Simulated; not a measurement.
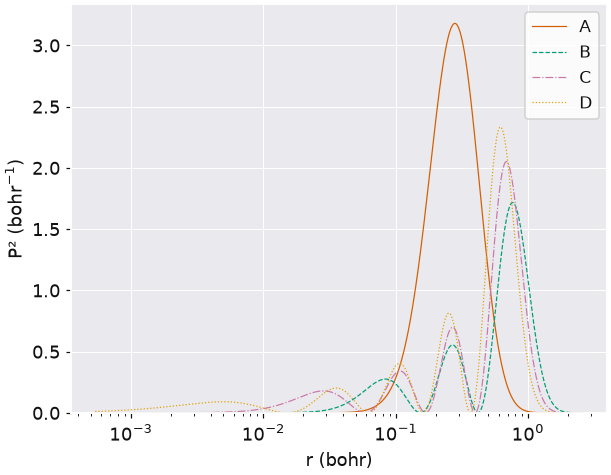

System: Np¹⁵⁺ (Z = 93, 78 electrons), configuration [Xe] 4f14 5d10. Theory: scalar-relativistic Kohn-Sham, PBEsol, spin-polarised, spherical densities, finite nucleus (computed with the in-house radial solver).

The plot shows the radial probability densities P² of 5s, 4f, 5d and 5p.

Question: Which curve belongs to which orbital?

Answer: A is 4f; B is 5d; C is 5p; D is 5s. 4f: outer maximum at 0.280 bohr, ⟨r⟩ = 0.346 bohr, 0 nodes, eigenvalue −653.3 eV; 5s: outer maximum at 0.618 bohr, ⟨r⟩ = 0.646 bohr, 4 nodes, eigenvalue −575.3 eV; 5p: outer maximum at 0.684 bohr, ⟨r⟩ = 0.721 bohr, 3 nodes, eigenvalue −464.7 eV; 5d: outer maximum at 0.763 bohr, ⟨r⟩ = 0.817 bohr, 2 nodes, eigenvalue −347.4 eV.

The run behind this needed 0.26 s of wall time on one thread (processor not recorded).
